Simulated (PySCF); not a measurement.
# CH3O− (SMILES C[O-]): CCSDT/STO-3G

What is the energy change on altering one bond length of CH3O− at CCSDT/STO-3G? Input form: a Python script.

The calculation is run with PySCF 2.14.0.

12 further runs of the same task are left out: 4 that didn't finish, 8 set aside as unsound or not needed.

### Step 1. Starting point

The species is CH3O− (5 atoms), meant as a singlet with charge -1. SMILES: `C[O-]`. Geometry: relaxed at PBE0-D4/def2-TZVPD.

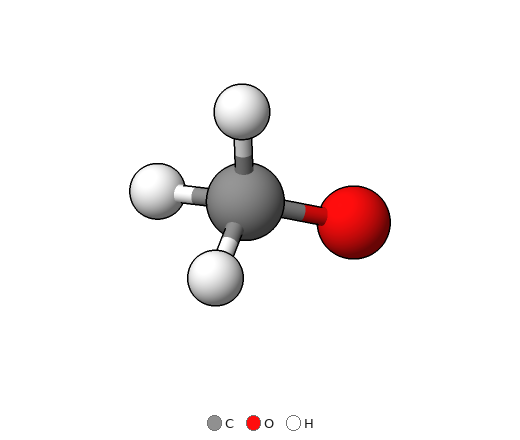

The structure, seen from a chosen angle (carbon grey, oxygen red, hydrogen white).

### Step 2. A single-point energy at CCSDT/STO-3G

Contents of input.xyz:

```xyz
5

C      0.023600    -0.019000    -0.005800
O      1.039000    -0.838200    -0.254900
H     -1.013900    -0.475800    -0.098000
H     -0.049300     0.896000    -0.677200
H      0.000600     0.437000     1.035800
```

Contents of run.py:

```python
# C[O-]
from pyscf import gto, scf, cc

mol = gto.Mole()
mol.atom = 'input.xyz'
mol.max_memory = 1860
mol.basis = 'sto-3g'
mol.verbose = 4
mol.spin = 0
mol.charge = -1
mol.build()

calc0 = scf.RHF(mol)
calc0.conv_tol = 1e-10
calc0.kernel()
if not calc0.converged:
    calc0 = calc0.newton().run(calc0.mo_coeff, calc0.mo_occ)

mycc = cc.CCSDT(calc0, frozen=2)
mycc.kernel()
energy = mycc.e_tot
print('E(%s) = %.9f' % ('CCSDT', energy))
```

Started as:

```sh
$ OMP_NUM_THREADS=1 python run.py
```

What it wrote:

```text
PySCF version 2.14.0

[... 57 lines left out ...]
converged SCF energy = -112.704442977315
[... 16 lines left out ...]
WARN: A large `blksize` is being used, which may cause large memory consumption
[... 13 lines left out ...]
Init t2, MP2 energy = -112.786705348484  E_corr(MP2) -0.082262371169
[... 13 lines left out ...]
RCCSDT converged
[... 3 lines left out ...]
E(CCSDT) = -112.815073603
```

Wall time 1 s (1 thread of Arm Neoverse V1, shared host); peak memory 0.1 GiB.

### Step 3. The distorted shape at the same level

Contents of run.py:

```python
from pyscf import gto, cc

system = gto.M(
    atom='''
C        0.154822      -1.666020       1.202735
O        1.170222      -2.485220       0.953635
H       -0.882678      -2.122820       1.110535
H       -0.049300       0.896000      -0.677200
H        0.131822      -1.210020       2.244335
''',
    basis='sto-3g',
    max_memory=1860,
    verbose=3,
    charge=-1,
)

hf = system.RHF()
hf.conv_tol = 1e-10
hf.kernel()
if not hf.converged:
    hf = hf.newton().run(hf.mo_coeff, hf.mo_occ)

mycc = cc.CCSDT(hf, frozen=2)
mycc.kernel()
e_final = mycc.e_tot
print('Final energy', e_final)
```

Started as:

```sh
$ OMP_NUM_THREADS=1 python run.py
```

What it wrote:

```text
converged SCF energy = -112.485605967361
_make_eris_incore_RCCSDT

WARN: A large `blksize` is being used, which may cause large memory consumption
      for storing contraction intermediates. If memory is sufficient, consider using
      `pyscf.cc.rccsdt_highm.RCCSDT` instead.

RCCSDT converged
E(RCCSDT) = -112.6958030037837   E_corr = -0.2101970364228948
E_corr(same-spin) = -0.0218926656446387
E_corr(oppo-spin) = -0.188304370778256
Final energy -112.6958030037837
```

It took 1.4 s on 1 thread of Arm Neoverse V1, shared host; peak memory 0.12 GiB.

### Step 4. Results

At CCSDT/STO-3G, 2 core orbitals frozen:

| quantity | value |
| --- | --- |
| first shape: total energy | -112.81507 Eh |
| first shape: HOMO energy (Hartree–Fock orbitals) | 4.29 eV |
| first shape: LUMO energy (Hartree–Fock orbitals) | 26.82 eV |
| first shape: HOMO–LUMO gap (to an unbound level, set by the basis) | 22.53 eV |
| first shape: correlation energy (2 core orbitals frozen) | -110.6 mEh |
| first shape: T1 diagnostic | 0.015 |
| distorted shape: total energy | -112.69580 Eh |
| distorted shape: HOMO energy (Hartree–Fock orbitals) | 5.71 eV |
| distorted shape: LUMO energy (Hartree–Fock orbitals) | 11.02 eV |
| distorted shape: HOMO–LUMO gap (to an unbound level, set by the basis) | 5.31 eV |
| distorted shape: correlation energy (2 core orbitals frozen) | -210.2 mEh |
| distorted shape: T1 diagnostic | 0.160 |
| energy change with the C1–H4 bond stretched from 1.137 to 3.184 Å | 3.246 eV |

What this shows: With the C1–H4 bond stretched from 1.137 to 3.184 Å the energy rises by 3.25 eV (313 kJ/mol). The first shape isn't relaxed at this level, so the change isn't measured from a minimum. The minimal basis adds a large error of its own. The HOMO (first shape) lies at positive energy, 4.29 eV: the electron is unbound at this level or held by a compact basis; values depend on the basis. The T1 diagnostic (distorted shape) of 0.160 is above the customary mark for such species, so a single reference may not serve. The HOMO (distorted shape) lies at positive energy, 5.71 eV: the electron is unbound at this level or held by a compact basis; values depend on the basis.
